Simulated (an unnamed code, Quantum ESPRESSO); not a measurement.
# Cu(100), 3 layers, 2×2 cell, C on a bridge site: simulated STM images, part 2 of 4

Aim: filled- and empty-state images of Cu(100), 3 layers, 2×2 cell, C on a bridge site in the Tersoff-Hamann picture.

Quantum ESPRESSO 7.5; plane-wave DFT, LDA, GBRV ultrasoft pseudopotentials; geometry and cross-check by the unnamed code with PAW datasets.

So far. Step 2 (Relaxation with the unnamed code): The relaxation lowers the energy by 63 meV an atom. Held were the atoms numbered 1, 2, 3 and 4; the forces quoted are those on the free ones.

## 3. Self-consistent run

The faces differ, yet the run goes without a dipole correction: the window maps sit close to the surface, but its vacuum levels are no clean work functions.

Level of this step: plane-wave DFT, LDA, GBRV ultrasoft pseudopotentials (Quantum ESPRESSO 7.5).

Contents of scf.in:

```
&control
  prefix = 'scf'
  outdir = './out'
  pseudo_dir = './pseudo'
  calculation = 'scf'
  tprnfor = .true.
/
&system
  ibrav = 0
  nat = 13
  ntyp = 2
  ecutwfc = 40
  ecutrho = 200
  occupations = 'smearing'
  smearing = 'gaussian'
  degauss = 0.01
/
&electrons
  conv_thr = 1e-07
  mixing_beta = 0.4
  electron_maxstep = 120
  mixing_mode = 'local-TF'
/
ATOMIC_SPECIES
  Cu  63.5460  cu_lda_v1.2.uspp.F.UPF
  C   12.0110  c_lda_v1.2.uspp.F.UPF
CELL_PARAMETERS angstrom
  5.10531096020000 0.00000000000000 0.00000000000000
  0.00000000000000 5.10531096020000 0.00000000000000
  0.00000000000000 0.00000000000000 20.61000000000000
ATOMIC_POSITIONS crystal
  Cu  0.000000000000 0.000000000000 0.363901018900
  Cu  0.000000000000 0.500000000000 0.363901018900
  Cu  0.500000000000 0.000000000000 0.363901018900
  Cu  0.500000000000 0.500000000000 0.363901018900
  Cu  0.250000000000 0.249170765928 0.450062624627
  Cu  0.250000000000 0.750829234072 0.450062624627
  Cu  0.750000000000 0.250202087067 0.449502379770
  Cu  0.750000000000 0.749797912933 0.449502379770
  Cu  -0.017362467417 0.000000000000 0.538278449291
  Cu  -0.001279779258 0.500000000000 0.537447604733
  Cu  0.517362467417 0.000000000000 0.538278449291
  Cu  0.501279779258 0.500000000000 0.537447604733
  C   0.250000000000 0.000000000000 0.594366297196
K_POINTS automatic
  4 4 1 0 0 0
```

The run is started by

```sh
OMP_NUM_THREADS=1 mpirun -n 4 pw.x -nk 1 -in scf.in > scf.out
```

The program printed:

```text
Program PWSCF v.7.5 starts
[citation notice left out]

     Parallel version (MPI & OpenMP), running on       4 processor cores
     Number of MPI processes:                 4
     Threads/MPI process:                     1

     MPI processes distributed on     1 nodes
[...]
Current dimensions of program PWSCF are:
     Max number of different atomic species (ntypx) = 10
     Max number of k-points (npk) =  40000
     Max angular momentum in pseudopotentials (lmaxx) =  4
     Message from routine setup:
     using ibrav=0 with symmetry is DISCOURAGED, use correct ibrav instead

     R & G space division:  proc/nbgrp/npool/nimage =       4
     Subspace diagonalization in iterative solution of the eigenvalue problem:
     a serial algorithm will be used

     Parallelization info
     --------------------
     sticks:   dense  smooth     PW     G-vecs:    dense   smooth      PW
     Min         370     298     85                43304    31004    4783
     Max         371     302     86                43319    31006    4794
     Sum        1481    1201    341               173239   124021   19145

     Using Slab Decomposition

     bravais-lattice index     =            0
     lattice parameter (alat)  =       9.6476  a.u.
     unit-cell volume          =    3625.0917 (a.u.)^3
     number of atoms/cell      =           13
     number of atomic types    =            2
     number of electrons       =       232.00
     number of Kohn-Sham states=          139
     kinetic-energy cutoff     =      40.0000  Ry
     charge density cutoff     =     200.0000  Ry
     scf convergence threshold =      1.0E-07
     mixing beta               =       0.4000
     number of iterations used =            8  local-TF  mixing
     Exchange-correlation= SLA  PZ   NOGX NOGC
                           (   1   1   0   0   0   0   0)

     celldm(1)=   9.647639  celldm(2)=   0.000000  celldm(3)=   0.000000
     celldm(4)=   0.000000  celldm(5)=   0.000000  celldm(6)=   0.000000

     crystal axes: (cart. coord. in units of alat)
               a(1) = (   1.000000   0.000000   0.000000 )
               a(2) = (   0.000000   1.000000   0.000000 )
               a(3) = (   0.000000   0.000000   4.036973 )

     reciprocal axes: (cart. coord. in units 2 pi/alat)
               b(1) = (  1.000000  0.000000  0.000000 )
               b(2) = (  0.000000  1.000000  0.000000 )
               b(3) = (  0.000000  0.000000  0.247710 )

     PseudoPot. # 1 for Cu read from file:
     ./pseudo/cu_lda_v1.2.uspp.F.UPF
     Pseudo is Ultrasoft + core correction, Zval = 19.0
     Generated by new atomic code, or converted to UPF format
     Using radial grid of  867 points,  6 beta functions with:
                l(1) =   0
                l(2) =   0
                l(3) =   1
                l(4) =   1
                l(5) =   2
                l(6) =   2
     Q(r) pseudized with  8 coefficients,  rinner =    1.150   1.150   1.150
                                                       1.150   1.150

     PseudoPot. # 2 for C  read from file:
     ./pseudo/c_lda_v1.2.uspp.F.UPF
     Pseudo is Ultrasoft + core correction, Zval =  4.0
     Generated by new atomic code, or converted to UPF format
     Using radial grid of  721 points,  4 beta functions with:
                l(1) =   0
                l(2) =   0
                l(3) =   1
                l(4) =   1
     Q(r) pseudized with  8 coefficients,  rinner =    1.100   1.100   1.100

     atomic species   valence    mass     pseudopotential
     Cu               19.00    63.54600     Cu( 1.00)
     C                 4.00    12.01100     C ( 1.00)

      4 Sym. Ops. (no inversion) found ( 2 have fractional translation)

   Cartesian axes

     site n.     atom                  positions (alat units)
         1        Cu     tau(   1) = (   0.0000000   0.0000000   1.4690584  )
         2        Cu     tau(   2) = (   0.0000000   0.5000000   1.4690584  )
         3        Cu     tau(   3) = (   0.5000000   0.0000000   1.4690584  )
         4        Cu     tau(   4) = (   0.5000000   0.5000000   1.4690584  )
         5        Cu     tau(   5) = (   0.2500000   0.2491708   1.8168904  )
         6        Cu     tau(   6) = (   0.2500000   0.7508292   1.8168904  )
         7        Cu     tau(   7) = (   0.7500000   0.2502021   1.8146288  )
         8        Cu     tau(   8) = (   0.7500000   0.7497979   1.8146288  )
         9        Cu     tau(   9) = (  -0.0173625   0.0000000   2.1730153  )
        10        Cu     tau(  10) = (  -0.0012798   0.5000000   2.1696612  )
        11        Cu     tau(  11) = (   0.5173625   0.0000000   2.1730153  )
        12        Cu     tau(  12) = (   0.5012798   0.5000000   2.1696612  )
        13        C      tau(  13) = (   0.2500000   0.0000000   2.3994404  )

     number of k points=     9  Gaussian smearing, width (Ry)=  0.0100
                       cart. coord. in units 2pi/alat
        k(    1) = (   0.0000000   0.0000000   0.0000000), wk =   0.1250000
        k(    2) = (   0.0000000   0.2500000   0.0000000), wk =   0.2500000
        k(    3) = (   0.0000000  -0.5000000   0.0000000), wk =   0.1250000
        k(    4) = (   0.2500000   0.2500000   0.0000000), wk =   0.5000000
        k(    5) = (   0.2500000  -0.5000000   0.0000000), wk =   0.2500000
        k(    6) = (  -0.5000000  -0.5000000   0.0000000), wk =   0.1250000
        k(    7) = (   0.2500000   0.0000000   0.0000000), wk =   0.2500000
        k(    8) = (  -0.5000000   0.0000000   0.0000000), wk =   0.1250000
        k(    9) = (  -0.5000000   0.2500000   0.0000000), wk =   0.2500000

     Dense  grid:   173239 G-vectors     FFT dimensions: (  48,  45, 180)

     Smooth grid:   124021 G-vectors     FFT dimensions: (  40,  40, 160)

     Initial potential from superposition of free atoms

     starting charge     219.9999, renormalised to     232.0000

     negative rho (up, down):  7.550E-04 0.000E+00
     Starting wfcs are  160 randomized atomic wfcs

     Self-consistent Calculation

     iteration #  1     ecut=    40.00 Ry     beta= 0.40
     Davidson diagonalization with overlap
     ethr =  1.00E-02,  avg # of iterations =  9.9

     negative rho (up, down):  1.671E-01 0.000E+00

     total energy              =   -4834.20002949 Ry
     estimated scf accuracy    <     155.37254910 Ry

[...]
-1.4909  -1.4488  -1.4392  -1.3967  -1.3652  -1.3242  -1.3034  -1.2578
    -1.2248  -1.2122  -1.2025  -1.1396  -1.0945  -1.0459  -1.0144  -0.9497
    -0.9350   0.0790   0.1276   0.4437   0.7109   0.8904   1.2597   2.0604
     2.4562   2.8050   3.0647   3.4447   3.9304   4.2052   5.0440   5.0673
     5.6530   6.0942   6.4081   6.4324   6.7228   7.0262   7.8554   8.1218
     8.1841   8.4329   8.8299

          k = 0.0000-0.5000 0.0000 ( 15484 PWs)   bands (ev):

  -111.9425-111.9347-111.3643-111.3642-111.2369-111.2367-110.9284-110.9234
  -110.8758-110.8709-110.8101-110.8052 -70.0640 -70.0110 -69.6710 -69.6635
   -69.5981 -69.5636 -69.2234 -69.2216 -69.1993 -69.1993 -69.1937 -69.1933
   -69.0838 -69.0817 -69.0789 -69.0778 -69.0688 -69.0687 -68.8196 -68.7823
   -68.7778 -68.7630 -68.7619 -68.7477 -68.7435 -68.7423 -68.7377 -68.7086
   -68.7051 -68.6857 -68.6815 -68.6659 -68.6612 -68.6500 -68.6291 -68.6247
    -9.9453  -6.6881  -6.4575  -4.6761  -4.3977  -4.2457  -4.2070  -4.0428
    -4.0183  -3.8129  -3.7773  -3.7761  -3.7464  -3.6445  -3.5663  -3.4793
    -3.4079  -3.3796  -3.2559  -3.1671  -2.9622  -2.9449  -2.8855  -2.8657
    -2.8171  -2.7037  -2.6874  -2.6089  -2.4871  -2.4277  -2.3792  -2.3716
    -2.3589  -2.2201  -2.1894  -2.1404  -2.1133  -2.0790  -2.0744  -2.0354
    -2.0312  -1.9688  -1.9254  -1.9216  -1.8825  -1.8793  -1.7495  -1.7096
    -1.6080  -1.5648  -1.5603  -1.4619  -1.4154  -1.4111  -1.3633  -1.3350
    -1.3124  -1.3114  -1.2847  -1.1897  -1.0847  -1.0481  -1.0428  -1.0007
    -0.9389   0.0659   0.3908   0.4726   1.3297   1.3667   1.5119   1.6157
     2.1875   2.2988   3.1136   4.0888   4.0890   4.1303   4.7692   5.9037
     5.9060   6.5616   6.7237   7.0920   7.1618   7.3203   7.3333   7.5619
     7.8166   7.9085   7.9323

          k = 0.2500 0.2500 0.0000 ( 15464 PWs)   bands (ev):

  -111.9420-111.9352-111.3660-111.3624-111.2386-111.2351-110.9277-110.9242
  -110.8750-110.8716-110.8094-110.8059 -70.0593 -70.0154 -69.6709 -69.6645
   -69.5956 -69.5666 -69.2395 -69.2118 -69.2056 -69.1919 -69.1878 -69.1864
   -69.1037 -69.0810 -69.0765 -69.0745 -69.0705 -69.0608 -68.8112 -68.7902
   -68.7870 -68.7704 -68.7545 -68.7472 -68.7442 -68.7329 -68.7298 -68.7136
   -68.7001 -68.6850 -68.6820 -68.6648 -68.6614 -68.6585 -68.6285 -68.6254
    -9.9083  -7.2013  -5.2122  -5.0348  -4.8077  -4.3933  -4.2806  -4.0689
    -4.0405  -3.9752  -3.8531  -3.7448  -3.6620  -3.5533  -3.4902  -3.4609
    -3.4089  -3.2902  -3.1947  -3.1612  -3.0322  -2.9602  -2.9250  -2.7762
    -2.7019  -2.6909  -2.6595  -2.5664  -2.5436  -2.4907  -2.4233  -2.3509
    -2.3464  -2.3030  -2.2642  -2.1907  -2.1414  -2.1053  -2.0582  -1.9598
    -1.9383  -1.8925  -1.8404  -1.8283  -1.7759  -1.6915  -1.5995  -1.5665
    -1.5450  -1.5248  -1.5008  -1.4942  -1.4635  -1.3902  -1.3594  -1.3386
    -1.3275  -1.2991  -1.2280  -1.1572  -1.1296  -1.0879  -1.0732  -1.0186
    -0.9583  -0.5525  -0.3353   0.1558   0.3979   1.0889   1.5505   1.9580
     2.6602   3.3873   3.4623   3.9143   4.4315   4.5093   4.9250   5.6848
     6.0056   6.3118   6.6672   6.8968   7.0484   7.1881   7.4932   8.2573
     8.4529   8.5851   8.6754

          k = 0.2500-0.5000 0.0000 ( 15482 PWs)   bands (ev):

  -111.9420-111.9352-111.3643-111.3642-111.2369-111.2367-110.9276-110.9241
  -110.8751-110.8716-110.8094-110.8059 -70.0592 -70.0154 -69.6705 -69.6641
   -69.5956 -69.5666 -69.2234 -69.2216 -69.1993 -69.1992 -69.1900 -69.1896
   -69.0838 -69.0817 -69.0788 -69.0778 -69.0726 -69.0724 -68.8112 -68.7816
   -68.7784 -68.7703 -68.7546 -68.7471 -68.7442 -68.7416 -68.7384 -68.7136
   -68.7000 -68.6850 -68.6821 -68.6652 -68.6619 -68.6585 -68.6285 -68.6254
    -9.8610  -6.3549  -6.2078  -4.8136  -4.5981  -4.3509  -4.2576  -3.9270
    -3.8824  -3.8482  -3.7382  -3.7134  -3.6184  -3.5716  -3.4333  -3.3583
    -3.3259  -3.2567  -3.2196  -3.1263  -3.0211  -2.9666  -2.9617  -2.8572
    -2.8200  -2.7296  -2.7187  -2.6382  -2.5620  -2.5208  -2.4238  -2.3228
    -2.3131  -2.2960  -2.2579  -2.2373  -2.2059  -2.1377  -2.1027  -2.0353
    -1.9845  -1.9367  -1.9260  -1.9047  -1.8984  -1.8593  -1.8115  -1.8033
    -1.6314  -1.5732  -1.5657  -1.5446  -1.5276  -1.5273  -1.4860  -1.4435
    -1.3914  -1.3482  -1.2899  -1.2286  -1.1324  -1.1241  -1.1209  -0.9902
    -0.9517  -0.7328  -0.5762  -0.0066   0.6727   0.9517   1.1297   2.2459
     2.6401   3.1416   4.0406   4.5182   4.5622   4.8209   5.3813   6.4097
     6.5190   6.9181   7.0592   7.4011   7.4880   7.6227   7.6867   7.8086
     7.9423   8.0265   8.2902

          k =-0.5000-0.5000 0.0000 ( 15516 PWs)   bands (ev):

  -111.9415-111.9357-111.3642-111.3641-111.2370-111.2367-110.9259-110.9259
  -110.8734-110.8734-110.8078-110.8075 -70.0532 -70.0211 -69.6698 -69.6647
   -69.5923 -69.5702 -69.2233 -69.2215 -69.1992 -69.1991 -69.1861 -69.1857
   -69.0838 -69.0817 -69.0788 -69.0778 -69.0766 -69.0765 -68.7908 -68.7907
   -68.7801 -68.7799 -68.7458 -68.7455 -68.7400 -68.7399 -68.7343 -68.7340
   -68.6836 -68.6835 -68.6811 -68.6776 -68.6637 -68.6633 -68.6271 -68.6267
    -9.7712  -5.7799  -5.4868  -5.4681  -5.2814  -4.4078  -4.0672  -3.8138
    -3.7196  -3.6784  -3.6374  -3.6298  -3.5645  -3.4966  -3.2929  -3.2802
    -3.2457  -3.1821  -3.1328  -3.1204  -3.1066  -3.1020  -3.0131  -2.9766
    -2.8259  -2.7192  -2.6980  -2.6944  -2.6309  -2.6033  -2.5381  -2.4393
    -2.3777  -2.2898  -2.2817  -2.1774  -2.0581  -2.0533  -2.0163  -2.0135
    -1.9964  -1.9653  -1.9632  -1.9168  -1.8950  -1.8917  -1.7821  -1.7812
    -1.7605  -1.7223  -1.7175  -1.7082  -1.6693  -1.6654  -1.6483  -1.6377
    -1.5713  -1.4486  -1.3783  -1.3549  -1.3259  -1.2201  -1.1580  -1.1579
    -1.1079  -0.7631  -0.4167  -0.3222  -0.0403   0.7086   1.3737   2.1655
     2.4961   3.5797   3.7839   4.9208   5.4091   5.8591   6.3490   7.3006
     7.5781   7.7170   7.7456   7.9712   8.0110   8.0116   8.1928   8.5046
     8.7236   8.7358   8.8263

[...]
the Fermi energy is     0.4092 ev

!    total energy              =   -4853.32177460 Ry
     estimated scf accuracy    <       0.00000002 Ry
     smearing contrib. (-TS)   =      -0.00528783 Ry
     internal energy E=F+TS    =   -4853.31648677 Ry

     The total energy is F=E-TS. E is the sum of the following terms:
     one-electron contribution =  -29335.26033431 Ry
     hartree contribution      =   14675.55211728 Ry
     xc contribution           =    -461.47712734 Ry
     ewald contribution        =   10267.86885760 Ry

     convergence has been achieved in  20 iterations

     negative rho (up, down):  3.726E-04 0.000E+00

     Forces acting on atoms (cartesian axes, Ry/au):

     atom    1 type  1   force =     0.00165710    0.00000000    0.02330783
     atom    2 type  1   force =     0.00009604   -0.00000000    0.02190551
     atom    3 type  1   force =    -0.00165710   -0.00000000    0.02330783
     atom    4 type  1   force =    -0.00009604    0.00000000    0.02190551
     atom    5 type  1   force =     0.00000000    0.00024440   -0.00163844
     atom    6 type  1   force =    -0.00000000   -0.00024440   -0.00163844
     atom    7 type  1   force =    -0.00000000   -0.00050516    0.00055075
     atom    8 type  1   force =     0.00000000    0.00050516    0.00055075
     atom    9 type  1   force =     0.00685303    0.00000000   -0.00673419
     atom   10 type  1   force =    -0.00039917    0.00000000   -0.02095189
     atom   11 type  1   force =    -0.00685303    0.00000000   -0.00673419
     atom   12 type  1   force =     0.00039917    0.00000000   -0.02095189
     atom   13 type  2   force =     0.00000000    0.00000000   -0.03287914

     Total force =     0.064825     Total SCF correction =     0.001416

[...]
=------------------------------------------------------------------------------=
   JOB DONE.
=------------------------------------------------------------------------------=
```

This step gave:

```
free energy             : -66032.8067 eV
energy at zero smearing : -66032.7707 eV
Fermi energy            : 0.4092 eV
```

## 4. Potential by pp.x

The electrostatic potential (plot_num = 11) is written and averaged over planes.

Contents of pot.in:

```
&inputpp
  prefix = 'scf'
  outdir = './out'
  filplot = 'pot.dat'
  plot_num = 11
/
```

The run is started by

```sh
OMP_NUM_THREADS=1 mpirun -n 4 pp.x -in pot.in > pot.out
```

The program printed:

```text
[banner, memory and clock lines left out]
Program POST-PROC v.7.5 starts

          URL

     ./out/scf.save/

     IMPORTANT: XC functional enforced from input :
     Exchange-correlation= PZ
                           (   1   1   0   0   0   0   0)
     Any further DFT definition will be discarded
     Please, verify this is what you really want

     negative rho (up, down):  3.726E-04 0.000E+00

     Calling punch_plot, plot_num =  11
     Writing data to file  pot.dat
     Message from routine chdens:
     namelist plot not found or invalid, exiting
```

Numbers from this step:

| Property | Result |
| --- | --- |
| slope of the potential above | -0.07441 eV/Å |
| upper vacuum line continued to the top atoms, over the Fermi level | 5.954 eV |
| slope of the potential below | -0.07455 eV/Å |
| lower vacuum line continued to the bottom atoms, over the Fermi level | 4.773 eV |

Electrostatic potential energy of an electron; zero at the Fermi level. Potential energy, planar mean against z:

| z (Å) | potential energy, planar mean (eV) |
| --- | --- |
| 0 | 5.33 |
| 1 | 5.26 |
| 2 | 5.18 |
| 3 | 5.11 |
| 4 | 5.03 |
| 5 | 4.90 |
| 6 | 4.13 |
| 7 | -6.55 |
| 8 | -6.92 |
| 9 | -15.1 |
| 10 | -2.13 |
| 11 | -19.6 |
| 12 | -0.907 |
| 13 | 4.86 |
| 14 | 5.77 |
| 15 | 5.75 |
| 16 | 5.67 |
| 17 | 5.60 |
| 18 | 5.53 |
| 19 | 5.45 |
| 20 | 5.38 |

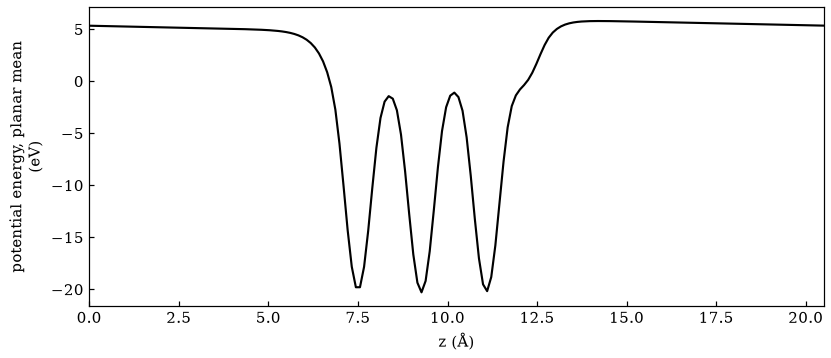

Potential energy, planar mean, plotted against z.

The vacuum slopes by 74 meV/Å, alike on both sides: the field of the images of an uncorrected polar slab, so these levels are no clean work functions.

[end of part 2 of 4]

[Logs are printed without paths, hosts, clocks, repeated set-up lines and the standing remarks that a program may print on its own settings, such as how far it seeks lower states.]

[Hosts, paths, dates, database ids (printed as entryN), source tags and the programs' standing remarks are cut or masked in the printed files.]

[Maps of the electrostatic potential energy from the unnamed code leave out the sawtooth potential of an applied field or a dipole correction, so their vacuum need not be flat; planar profiles and work functions include it.]
